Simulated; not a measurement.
# Be3Cr: one candidate structure, part 2 of 3

Aim: relax Be3Cr from this start, Cu3Pd type (P4/mmm, No. 123), and see where it ends.

DFT PBE, scalar-relativistic, plane waves, PAW. The steps go on from the part before.

## (3) Coarse relaxation

input.yaml

```yaml
crystal:
  lattice:
    - [3.2171389422, 0.0, 0.0]
    - [0.0, 3.2171389422, 0.0]
    - [0.0, 0.0, 3.1840712441]
  atoms:
    - { symbol: Be, position: [0.0, 0.5, 0.5] }
    - { symbol: Be, position: [0.5, 0.0, 0.5] }
    - { symbol: Be, position: [0.5, 0.5, 0.0] }
    - { symbol: Cr, position: [0.0, 0.0, 0.0] }
basis:
  ecutwfc: 420
kpoints:
  mp_grid: { grid: [6, 6, 6] }
hamiltonian:
  xc: pbe
scf:
  occupations: { method: gaussian, width: 0.1 }
  lower_state_search: "off"
output:
  forces: true
  stress: true
  eigenvalues: true
relax:
  adjacent_minimum: "off"
  f_tol: 0.04
  max_steps: 70
  cell: { stress_tol: 0.4 }
```

On the command line:

```sh
> dft run input.yaml --threads 1 --pin off --max-ram 2560MiB --backend cpu --events-out ev --progress --plain --runs-dir out
```

The log of the run:

```text
Warning: RAYON_NUM_THREADS=1 ignored (pool sized by the plan → 1); use --threads N
Engine: dft, x86_64-unknown-linux-gnu
Pseudopotentials: kind: paw
Pseudopotential: Be, paw, valence charge 2, recommended cutoff 420 eV (normal), Be.paw
Pseudopotential: Cr, paw, valence charge 14, recommended cutoff 420 eV (normal), Cr.paw
Functional definition: PBE
  parameter kappa = 0.804
  parameter beta = 0.06672455060314922
  exchange = pbe_x(kappa = kappa, mu = beta*pi^2/3)
  correlation = pbe_c(beta = beta)
Crystal: 4 atoms, lattice volume = 32.955 Å³
Basis set: ecut = 420 eV, 619 PW (Γ), exchange–correlation on 48×48×48 points (8 copies of the dense FFT grid, shifted against one another)
Bands: 14, of which v1, the nominal top of the filled ones, is band 10 counted from 1 (9 counted from 0)
Symmetry: 16 space group operations
Space group: P4/mmm (ITA 123), of the structure as read, at distance tolerance 3.2e-5 Å
k-points: 40 of 216
Non-local potential: Be, projectors of the file, l = 0: 2, l = 1: 2, l = 2: 1
Non-local potential: Cr, projectors of the file, l = 0: 3, l = 1: 2, l = 2: 3, l = 3: 1
PAW form: soft (Blöchl's): semilocal exchange-correlation on the pseudo side does not see the compensation charge
PAW one-centre angular grid: Be, 110 points (default); XC on 64 Gauss nodes
PAW one-centre angular grid: Cr, 590 points (default); XC on 64 Gauss nodes
Initial density: superposition of atomic densities (neutral atoms: chi_scale 0, normalization atom), corrected by the library's trained network
Initial wavefunctions: pseudopotential atomic-orbital guess
Functional: x = pbe(κ = 0.804, μ = 0.2195149727645171), c = pbe(β = 0.06672455060314922)
SCF iter   1: F=—  HF=-3656.470038 eV  |F-HF|=—  |Δ(HF+E_count)|=         —  Δρ=5.79e-3  dr2=1.03e-2  ethr=1.77e-3  ⟨swp⟩=5.1  Hψ=2758  notcnv=0
preconditioner: auto → none  [insulator: Δε(μ)=0.255 eV  Ē_g=6.153 eV  σ=0.100 eV  W_gap=0.52  n_scr=6 (ndim 8)  ℏωp=22.4 eV  f_vac=0.000  D(μ)=1.61/eV (n_scr^D=18)  ε∞_Penn≈14.3]
SCF iter   2: F=—  HF=-3656.468442 eV  |F-HF|=—  |Δ(HF+E_count)|=   1.60e-3  Δρ=2.51e-3  dr2=1.11e-3  ethr=5.14e-5  ⟨swp⟩=1.0  Hψ=880  notcnv=0
SCF iter   3: F=—  HF=-3656.468361 eV  |F-HF|=—  |Δ(HF+E_count)|=   8.03e-5  Δρ=4.42e-4  dr2=3.31e-5  ethr=5.54e-6  ⟨swp⟩=1.1  Hψ=560  notcnv=0
SCF iter   4: F=—  HF=-3656.468137 eV  |F-HF|=—  |Δ(HF+E_count)|=   2.25e-4  Δρ=3.59e-5  dr2=4.07e-7  ethr=1.66e-7  ⟨swp⟩=1.4  Hψ=622  notcnv=0
iter 5 did not close the SCF: its close was put off for the readings that it lacked (scf_convergence_deferred on its scf_iter line)
SCF iter   5: F=-3656.468137 eV  HF=-3656.468137 eV  |F-HF|=3.21e-10  |Δ(HF+E_count)|=   7.32e-8  Δρ=8.98e-6  dr2=9.09e-9  ethr=2.04e-9  ⟨swp⟩=2.0  Hψ=787  notcnv=0
SCF iter   6: F=-3656.468137 eV  HF=-3656.468137 eV  |F-HF|=1.73e-9  |Δ(HF+E_count)|=   2.09e-9  Δρ=2.53e-6  dr2=1.86e-9  ethr=4.54e-11  ⟨swp⟩=1.9  Hψ=1724  notcnv=0
SCF 1 converged in 6 iterations: F = -3656.468137 eV  dr2 = 1.86e-9
relax step   1: F+E_penalty+E_count = -3656.46813657 eV  Δ(F+E_penalty+E_count) = +0.000e0 eV  max|allowed force component| = 1.652e-30 eV/Å  Δτ_max = 0.0000 Å  P = +11.266 GPa  Ω = 32.955 Å³  (6 SCF iters, dr2 threshold 1.00e-7 eV, accepted)
Crystal: 4 atoms, lattice volume = 34.124 Å³
Basis set: ecut = 420 eV, 691 PW (Γ), exchange–correlation on 48×48×48 points (8 copies of the dense FFT grid, shifted against one another)
Initial density: handed on by an earlier stage of this run
Initial wavefunctions: those handed on with the density
iter 1 solved again at ethr=5.10e-4 eV; its pass at ethr=3.10e-3 eV (dr2=1.02e-1 eV) is discarded
SCF iter   1: F=—  HF=-3656.538154 eV  |F-HF|=—  |Δ(HF+E_count)|=         —  Δρ=1.54e-2  dr2=1.08e-1  ethr=5.10e-4  ⟨swp⟩=1.0  Hψ=3523  notcnv=0
preconditioner: auto → none  [metal: Δε(μ)=0.035 eV  Ē_g=5.939 eV  σ=0.100 eV  W_gap=0.19  n_scr=6 (ndim 8)  ℏωp=22.0 eV  f_vac=0.000  D(μ)=1.63/eV (n_scr^D=18)]
SCF iter   2: F=—  HF=-3656.526798 eV  |F-HF|=—  |Δ(HF+E_count)|=   1.14e-2  Δρ=3.86e-3  dr2=7.03e-3  ethr=5.10e-4  ⟨swp⟩=1.6  Hψ=587  notcnv=0
SCF iter   3: F=—  HF=-3656.526270 eV  |F-HF|=—  |Δ(HF+E_count)|=   5.28e-4  Δρ=4.58e-4  dr2=2.40e-5  ethr=3.52e-5  ⟨swp⟩=2.0  Hψ=650  notcnv=0
SCF iter   4: F=—  HF=-3656.526052 eV  |F-HF|=—  |Δ(HF+E_count)|=   2.18e-4  Δρ=7.75e-5  dr2=1.56e-6  ethr=1.20e-7  ⟨swp⟩=2.7  Hψ=989  notcnv=0
iter 5 did not close the SCF: its close was put off for the readings that it lacked (scf_convergence_deferred on its scf_iter line)
SCF iter   5: F=-3656.526052 eV  HF=-3656.526052 eV  |F-HF|=2.22e-8  |Δ(HF+E_count)|=   1.63e-7  Δρ=1.03e-5  dr2=2.68e-8  ethr=7.82e-9  ⟨swp⟩=2.4  Hψ=816  notcnv=0
SCF iter   6: F=-3656.526052 eV  HF=-3656.526052 eV  |F-HF|=1.20e-9  |Δ(HF+E_count)|=   8.21e-9  Δρ=2.16e-6  dr2=1.24e-9  ethr=1.34e-10  ⟨swp⟩=1.8  Hψ=1648  notcnv=0
SCF 2 converged in 6 iterations: F = -3656.526052 eV  dr2 = 1.24e-9
relax step   2: F+E_penalty+E_count = -3656.52605205 eV  Δ(F+E_penalty+E_count) = -5.792e-2 eV  max|allowed force component| = 1.454e-30 eV/Å  Δτ_max = 0.0000 Å  P = +4.634 GPa  Ω = 34.124 Å³  energy of the carried Pulay correction = -3.849e-4 eV  (6 SCF iters, dr2 threshold 4.00e-7 eV, accepted)
Crystal: 4 atoms, lattice volume = 34.992 Å³
iter 1 solved again at ethr=2.86e-4 eV; its pass at ethr=3.10e-3 eV (dr2=5.72e-2 eV) is discarded
SCF iter   1: F=—  HF=-3656.546079 eV  |F-HF|=—  |Δ(HF+E_count)|=         —  Δρ=1.13e-2  dr2=5.97e-2  ethr=2.86e-4  ⟨swp⟩=1.0  Hψ=3495  notcnv=0
preconditioner: auto → none  [insulator: Δε(μ)=0.333 eV  Ē_g=5.827 eV  σ=0.100 eV  W_gap=0.64  n_scr=6 (ndim 8)  ℏωp=21.7 eV  f_vac=0.000  D(μ)=1.76/eV (n_scr^D=18)  ε∞_Penn≈14.9]
SCF iter   2: F=—  HF=-3656.539952 eV  |F-HF|=—  |Δ(HF+E_count)|=   6.13e-3  Δρ=2.90e-3  dr2=4.09e-3  ethr=2.86e-4  ⟨swp⟩=1.2  Hψ=574  notcnv=0
SCF iter   3: F=—  HF=-3656.539606 eV  |F-HF|=—  |Δ(HF+E_count)|=   3.45e-4  Δρ=3.21e-4  dr2=1.62e-5  ethr=2.04e-5  ⟨swp⟩=2.0  Hψ=649  notcnv=0
SCF iter   4: F=—  HF=-3656.539399 eV  |F-HF|=—  |Δ(HF+E_count)|=   2.08e-4  Δρ=4.18e-5  dr2=2.89e-7  ethr=2.00e-9  ⟨swp⟩=2.9  Hψ=2319  notcnv=0
iter 5 did not close the SCF: its close was put off for the readings that it lacked (scf_convergence_deferred on its scf_iter line)
SCF iter   5: F=-3656.539399 eV  HF=-3656.539399 eV  |F-HF|=8.85e-9  |Δ(HF+E_count)|=   2.39e-8  Δρ=7.60e-6  dr2=1.33e-8  ethr=1.44e-9  ⟨swp⟩=2.0  Hψ=812  notcnv=0
SCF iter   6: F=-3656.539399 eV  HF=-3656.539399 eV  |F-HF|=3.08e-10  |Δ(HF+E_count)|=   3.29e-9  Δρ=1.08e-6  dr2=3.43e-10  ethr=6.67e-11  ⟨swp⟩=1.4  Hψ=1520  notcnv=0
SCF 3 converged in 6 iterations: F = -3656.539399 eV  dr2 = 3.43e-10
relax step   3: F+E_penalty+E_count = -3656.53939875 eV  Δ(F+E_penalty+E_count) = -1.335e-2 eV  max|allowed force component| = 1.695e-30 eV/Å  Δτ_max = 0.0000 Å  P = +0.331 GPa  Ω = 34.992 Å³  energy of the carried Pulay correction = -6.620e-4 eV  (6 SCF iters, dr2 threshold 4.00e-7 eV, accepted)
Initial wavefunctions: pseudopotential atomic-orbital guess (no wavefunctions were taken with the density)
iter 1 solved again at ethr=4.56e-8 eV; its pass at ethr=3.10e-3 eV (dr2=9.12e-6 eV) is discarded
SCF iter   1: F=—  HF=-3656.540424 eV  |F-HF|=—  |Δ(HF+E_count)|=         —  Δρ=4.03e-4  dr2=1.36e-6  ethr=4.56e-8  ⟨swp⟩=3.0  Hψ=4148  notcnv=0
preconditioner: auto → none  [insulator: Δε(μ)=0.300 eV  Ē_g=5.853 eV  σ=0.100 eV  W_gap=0.62  n_scr=6 (ndim 8)  ℏωp=21.7 eV  f_vac=0.000  D(μ)=1.71/eV (n_scr^D=18)  ε∞_Penn≈14.8]
SCF iter   2: F=—  HF=-3656.540274 eV  |F-HF|=—  |Δ(HF+E_count)|=   1.50e-4  Δρ=2.02e-4  dr2=3.60e-7  ethr=6.82e-9  ⟨swp⟩=1.0  Hψ=560  notcnv=0
SCF iter   3: F=—  HF=-3656.540293 eV  |F-HF|=—  |Δ(HF+E_count)|=   1.84e-5  Δρ=7.99e-6  dr2=1.63e-8  ethr=1.80e-9  ⟨swp⟩=1.5  Hψ=685  notcnv=0
iter 4 did not close the SCF: its close was put off for the readings that it lacked (scf_convergence_deferred on its scf_iter line)
SCF iter   4: F=-3656.540293 eV  HF=-3656.540293 eV  |F-HF|=1.80e-9  |Δ(HF+E_count)|=   3.05e-9  Δρ=2.63e-6  dr2=7.69e-10  ethr=8.16e-11  ⟨swp⟩=2.3  Hψ=686  notcnv=0
iter 5 did not close the SCF: its close was put off for the readings that it lacked (scf_convergence_deferred on its scf_iter line)
SCF iter   5: F=-3656.540293 eV  HF=-3656.540293 eV  |F-HF|=3.18e-12  |Δ(HF+E_count)|=   2.31e-9  Δρ=1.37e-7  dr2=2.47e-12  ethr=3.85e-12  ⟨swp⟩=2.0  Hψ=635  notcnv=0
SCF iter   6: F=-3656.540293 eV  HF=-3656.540293 eV  |F-HF|=4.55e-13  |Δ(HF+E_count)|=  3.18e-12  Δρ=3.48e-8  dr2=6.99e-13  ethr=1.00e-12  ⟨swp⟩=1.2  Hψ=1292  notcnv=0
SCF 4 converged in 6 iterations: F = -3656.540293 eV  dr2 = 6.99e-13
relax step   4: F+E_penalty+E_count = -3656.54029254 eV  Δ(F+E_penalty+E_count) = -8.938e-4 eV  max|allowed force component| = 1.945e-30 eV/Å  Δτ_max = 0.0000 Å  P = +0.379 GPa  Ω = 34.992 Å³  stress off target by 4.50e-1 GPa  SCF on the basis re-selected at this cell (its energy is not comparable with the rows above)  (6 SCF iters)
basis re-selected at this cell: Δ(F+E_penalty+E_count) = -8.938e-4 eV, ΔP = +0.048 GPa vs the last step (what re-selecting the basis moved, of the pressure what is left beyond the Pulay correction that the steps carried, after the strain that the cell walked since its last selection, with what the two solves' SCF thresholds leave and, on support functions, any second-order correction that the steps lacked; it is no measure of the basis error at this ecutwfc). This SCF's stress stands 4.50e-1 GPa from its target on what of the cell is left free (relax.cell.stress_tol is 4.00e-1 GPa) and its largest allowed force component is 1.95e-30 eV/Å (relax.f_tol is 4.00e-2 eV/Å): not within both, so this SCF does not close the relaxation
Crystal: 4 atoms, lattice volume = 35.071 Å³
iter 1 solved again at ethr=2.19e-6 eV; its pass at ethr=3.10e-3 eV (dr2=4.38e-4 eV) is discarded
SCF iter   1: F=—  HF=-3656.540625 eV  |F-HF|=—  |Δ(HF+E_count)|=         —  Δρ=9.73e-4  dr2=4.44e-4  ethr=2.19e-6  ⟨swp⟩=1.0  Hψ=2930  notcnv=0
preconditioner: auto → none  [insulator: Δε(μ)=0.305 eV  Ē_g=5.840 eV  σ=0.100 eV  W_gap=0.63  n_scr=6 (ndim 8)  ℏωp=21.7 eV  f_vac=0.000  D(μ)=1.72/eV (n_scr^D=18)  ε∞_Penn≈14.8]
SCF iter   2: F=—  HF=-3656.540581 eV  |F-HF|=—  |Δ(HF+E_count)|=   4.39e-5  Δρ=1.97e-4  dr2=1.94e-5  ethr=2.19e-6  ⟨swp⟩=1.5  Hψ=591  notcnv=0
SCF iter   3: F=—  HF=-3656.540369 eV  |F-HF|=—  |Δ(HF+E_count)|=   2.11e-4  Δρ=2.93e-5  dr2=1.12e-7  ethr=2.00e-9  ⟨swp⟩=3.0  Hψ=1969  notcnv=0
iter 4 did not close the SCF: its close was put off for the readings that it lacked (scf_convergence_deferred on its scf_iter line)
SCF iter   4: F=-3656.540369 eV  HF=-3656.540369 eV  |F-HF|=1.16e-8  |Δ(HF+E_count)|=   2.06e-8  Δρ=5.62e-6  dr2=1.30e-8  ethr=5.62e-10  ⟨swp⟩=2.0  Hψ=963  notcnv=0
iter 5 did not close the SCF: its close was put off for the readings that it lacked (scf_convergence_deferred on its scf_iter line)
SCF iter   5: F=-3656.540369 eV  HF=-3656.540369 eV  |F-HF|=5.18e-11  |Δ(HF+E_count)|=  8.24e-10  Δρ=7.65e-7  dr2=1.07e-10  ethr=6.49e-11  ⟨swp⟩=2.0  Hψ=649  notcnv=0
SCF iter   6: F=-3656.540369 eV  HF=-3656.540369 eV  |F-HF|=2.32e-11  |Δ(HF+E_count)|=  1.05e-11  Δρ=2.49e-7  dr2=2.55e-11  ethr=1.00e-12  ⟨swp⟩=1.0  Hψ=1455  notcnv=0
SCF 5 converged in 6 iterations: F = -3656.540369 eV  dr2 = 2.55e-11
relax step   5: F+E_penalty+E_count = -3656.54036925 eV  Δ(F+E_penalty+E_count) = -7.671e-5 eV  max|allowed force component| = 5.793e-31 eV/Å  Δτ_max = 0.0000 Å  P = +0.016 GPa  Ω = 35.071 Å³  energy of the carried Pulay correction = -2.458e-5 eV  (6 SCF iters, dr2 threshold 4.00e-7 eV, accepted)
iter 1 solved again at ethr=4.30e-8 eV; its pass at ethr=3.10e-3 eV (dr2=8.59e-6 eV) is discarded
SCF iter   1: F=—  HF=-3656.540614 eV  |F-HF|=—  |Δ(HF+E_count)|=         —  Δρ=4.32e-6  dr2=1.49e-9  ethr=4.30e-8  ⟨swp⟩=3.0  Hψ=4157  notcnv=0
preconditioner: auto → none  [insulator: Δε(μ)=0.301 eV  Ē_g=5.842 eV  σ=0.100 eV  W_gap=0.63  n_scr=6 (ndim 8)  ℏωp=21.7 eV  f_vac=0.000  D(μ)=1.71/eV (n_scr^D=18)  ε∞_Penn≈14.8]
SCF iter   2: F=—  HF=-3656.540410 eV  |F-HF|=—  |Δ(HF+E_count)|=   2.04e-4  Δρ=3.13e-6  dr2=1.91e-9  ethr=7.46e-12  ⟨swp⟩=2.4  Hψ=1955  notcnv=0
iter 3 did not close the SCF: its close was put off for the readings that it lacked (scf_convergence_deferred on its scf_iter line)
SCF iter   3: F=-3656.540410 eV  HF=-3656.540410 eV  |F-HF|=2.64e-11  |Δ(HF+E_count)|=  4.45e-10  Δρ=5.96e-7  dr2=3.53e-11  ethr=7.46e-12  ⟨swp⟩=2.0  Hψ=657  notcnv=0
iter 4 did not close the SCF: its close was put off for the readings that it lacked (scf_convergence_deferred on its scf_iter line)
SCF iter   4: F=-3656.540410 eV  HF=-3656.540410 eV  |F-HF|=1.32e-11  |Δ(HF+E_count)|=  4.68e-11  Δρ=3.02e-7  dr2=2.03e-11  ethr=1.00e-12  ⟨swp⟩=1.0  Hψ=560  notcnv=0
iter 5 did not close the SCF: its close was put off for the readings that it lacked (scf_convergence_deferred on its scf_iter line)
SCF iter   5: F=-3656.540410 eV  HF=-3656.540410 eV  |F-HF|=1.36e-11  |Δ(HF+E_count)|=  7.28e-12  Δρ=1.95e-7  dr2=1.52e-11  ethr=1.00e-12  ⟨swp⟩=1.0  Hψ=560  notcnv=0
iter 6 did not close the SCF: its close was put off for the readings that it lacked (scf_convergence_deferred on its scf_iter line)
SCF iter   6: F=-3656.540410 eV  HF=-3656.540410 eV  |F-HF|=6.37e-12  |Δ(HF+E_count)|=  1.36e-12  Δρ=1.32e-7  dr2=6.79e-12  ethr=1.00e-12  ⟨swp⟩=1.0  Hψ=560  notcnv=0
SCF iter   7: F=-3656.540410 eV  HF=-3656.540410 eV  |F-HF|=9.09e-13  |Δ(HF+E_count)|=  9.09e-13  Δρ=3.76e-8  dr2=5.05e-13  ethr=1.00e-12  ⟨swp⟩=1.0  Hψ=1280  notcnv=0
SCF 6 converged in 7 iterations: F = -3656.540410 eV  dr2 = 5.05e-13
relax step   6: F+E_penalty+E_count = -3656.54040965 eV  Δ(F+E_penalty+E_count) = -4.040e-5 eV  max|allowed force component| = 7.026e-31 eV/Å  Δτ_max = 0.0000 Å  P = +0.016 GPa  Ω = 35.071 Å³  stress off target by 1.82e-2 GPa  SCF on the basis re-selected at this cell (its energy is not comparable with the rows above)  (7 SCF iters)
basis re-selected at this cell: Δ(F+E_penalty+E_count) = -4.040e-5 eV, ΔP = +0.001 GPa vs the last step (what re-selecting the basis moved, of the pressure what is left beyond the Pulay correction that the steps carried, after the strain that the cell walked since its last selection, with what the two solves' SCF thresholds leave and, on support functions, any second-order correction that the steps lacked; it is no measure of the basis error at this ecutwfc). This SCF's stress stands 1.82e-2 GPa from its target on what of the cell is left free (relax.cell.stress_tol is 4.00e-1 GPa) and its largest allowed force component is 7.03e-31 eV/Å (relax.f_tol is 4.00e-2 eV/Å): within both
SCF converged after 7 iterations
Free energy (F): -3656.540410 eV
Harris-Foulkes:  -3656.540410 eV  (|F-HF|=9.09e-13)
Internal energy: -3656.531838 eV  (E = F + TS)
E sigma→0 (E₀):  -3656.536124 eV
Entropy (-TS):   -0.008572 eV (-2.143 meV/atom)
Fermi energy:    11.090098 eV
--- Per-component energies (eV) ---
  E_band       = -212.578978
  E_kinetic    = 407.281714
  E_local      = -1850.825292  (includes V_loc(G=0)·N_el)
  E_nonlocal   = 93.399688
  E_hartree    = 812.102654
  E_xc         = -199.868764
  E_vxc        = -241.715636  (∫ρ·V_xc dr)
  E_paw        = -1374.513798  (= ΣΔE_a)
  E_vpaw       = -244.925184  (= ΣTr[D̂ρ^β])
  E_aug_tail   = 0.000383  (compensation charges beyond the density's cutoff)
  E_ewald      = -1544.108424
  E_smearing   = -0.008572  (= −TS)
  E_closure    = 0.000000  (closes the sum)
  Σ components = -3656.540410   (vs F -3656.540410, Δ=0.00e0)
--- Forces (eV/Å), atoms counted from 1 ---
  atom   1  Be     0.00000000     0.00000000     0.00000000
  atom   2  Be    -0.00000000     0.00000000     0.00000000
  atom   3  Be     0.00000000     0.00000000     0.00000000
  atom   4  Cr    -0.00000000    -0.00000000     0.00000000
  max |Σ_I F_I| component: 4.44e-31 eV/Å
--- Stress (GPa, compression-positive) ---
        0.015507       0.000000       0.000000
        0.000000       0.015507       0.000000
        0.000000       0.000000       0.018154
  P = ⅓ Tr σ = 0.0164 GPa (0.164 kbar)
--- Band table (eV; the first three rows and the last of 40) ---
  k-point 0: bands = ["-60.0413", "-31.4055", "-31.4055", "-31.4055", "1.5498", "9.1597", "9.1597", "10.9641", "10.9641", "10.9644", "11.4527", "11.4528", "11.4528", "17.9678"]
  k-point 1: bands = ["-60.0407", "-31.4159", "-31.4044", "-31.4044", "1.8790", "8.2748", "9.1239", "10.1923", "10.1923", "11.0012", "11.4797", "12.4824", "12.4824", "18.5384"]
  k-point 2: bands = ["-60.0394", "-31.4366", "-31.4022", "-31.4022", "2.8379", "6.2912", "9.0531", "9.5418", "9.5418", "11.5344", "11.6378", "13.9942", "13.9942", "17.7250"]
  k-point 39: bands = ["-60.0335", "-31.4407", "-31.4407", "-31.4407", "7.4154", "8.3340", "8.3340", "8.3340", "8.9997", "8.9997", "8.9997", "12.2128", "12.2129", "16.5449"]
--- Relaxed structure (4 steps of the walk, 4 accepted, 2 SCFs on fresh bases) ---
  F+E_penalty+E_count = -3656.54040965 eV   max|allowed force component| = 7.026e-31 eV/Å   (the final SCF, on the basis selected at the relaxed cell)
  cell:  # Å, volume = 35.0709 Å³
    - [3.273289483807759, -1.932574149345117e-34, 0.0]
    - [-1.932574149345117e-34, 3.273289483807759, 0.0]
    - [0.0, 0.0, 3.2732431774220716]
  atoms:
    - { symbol: Be, position: [1.7374057317952487e-36, 0.5, 0.49999999999999994] }
    - { symbol: Be, position: [0.5, -4.384620143332089e-38, 0.49999999999999994] }
    - { symbol: Be, position: [0.5, 0.5, 0.0] }
    - { symbol: Cr, position: [1.744713432034133e-36, 1.958463664021561e-36, 0.0] }
```

Run time: 5 s. Hardware: 1 thread of Intel Xeon 6975P-C (Granite Rapids), shared host; peak memory 0.37 GiB.

Step by step:

| step | energy from step 1 (eV/cell) | largest force component (eV/Å) | pressure (GPa) | volume (Å³) |
| --- | --- | --- | --- | --- |
| 1 | 0.0000 | 0.0000 | 11.27 | 32.96 |
| 2 | -0.0579 | 0.0000 | 4.63 | 34.12 |
| 3 | -0.0713 | 0.0000 | 0.33 | 34.99 |
| 4 | -0.0722 | 0.0000 | 0.38 | 34.99 |
| 5 | -0.0722 | 0.0000 | 0.02 | 35.07 |
| 6 | -0.0723 | 0.0000 | 0.02 | 35.07 |

Step 1 is the start. Steps 4, 6 each repeat the geometry before them on a plane-wave basis chosen anew, so the energy can jump there without any move.

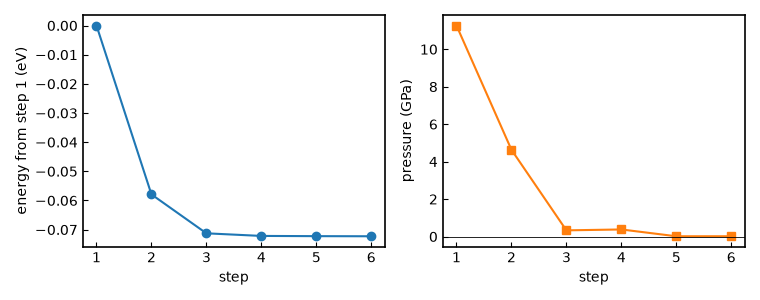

Energy and pressure along the relaxation.

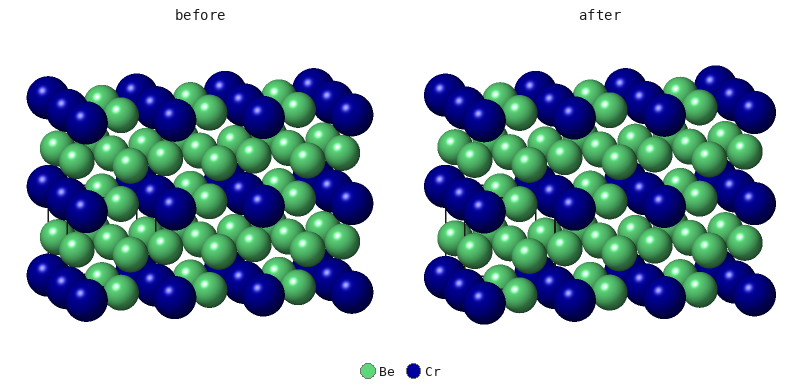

The structure before (left) and after (right) the relaxation, drawn at the same scale.

|  | before | after | change |
| --- | --- | --- | --- |
| a (Å) | 3.217 | 3.273 | +1.7 % |
| b (Å) | 3.217 | 3.273 | +1.7 % |
| c (Å) | 3.184 | 3.273 | +2.8 % |
| volume (Å³/atom) | 8.24 | 8.77 | +6.4 % |
| shortest distance (Å) | 2.263 | 2.315 | +2.3 % |
| space group (0.01 Å) | P4/mmm | Pm-3m | changed |

[end of part 2 of 3]
